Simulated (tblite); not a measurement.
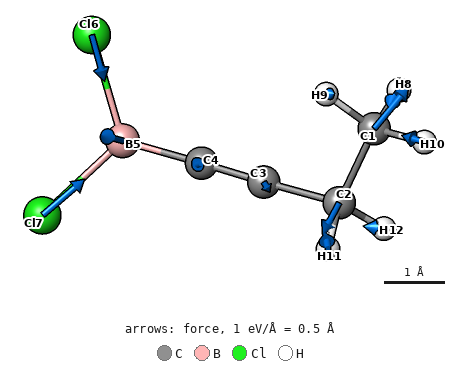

Starting geometry of C4H5BCl2 with the computed forces as blue arrows. A ball-and-stick model, seen from a free direction.

Theory: GFN2-xTB geometry optimisation, gas phase (tblite). 

> What follows when this structure is relaxed?

It isn't relaxed: the largest force vector, on C atoms, is 1.92 eV/Å. The final displacements follow the starting forces only in part (cosine between the two patterns 0.41). The atom that moves furthest after the best rigid fit is H9 (0.35 Å). By element the largest moves are H 0.35 Å, Cl 0.26 Å, B 0.15 Å, C 0.11 Å. Near-neighbour distances that change, for instance: B5–Cl7 1.850 → 1.726 Å, B5–Cl6 1.844 → 1.726 Å, C1–H8 1.137 → 1.087 Å, C4–B5 1.540 → 1.500 Å. Among the angles between lasting bonds that change: C4–B5–Cl6 115.7° → 120.4°, H9–C1–H10 113.2° → 108.7°, C3–C2–H12 111.5° → 108.3°. After 51 geometry steps the energy has fallen by 0.569 eV. The run took 0.53 s on 1 thread of Arm Neoverse N1 (shared host).
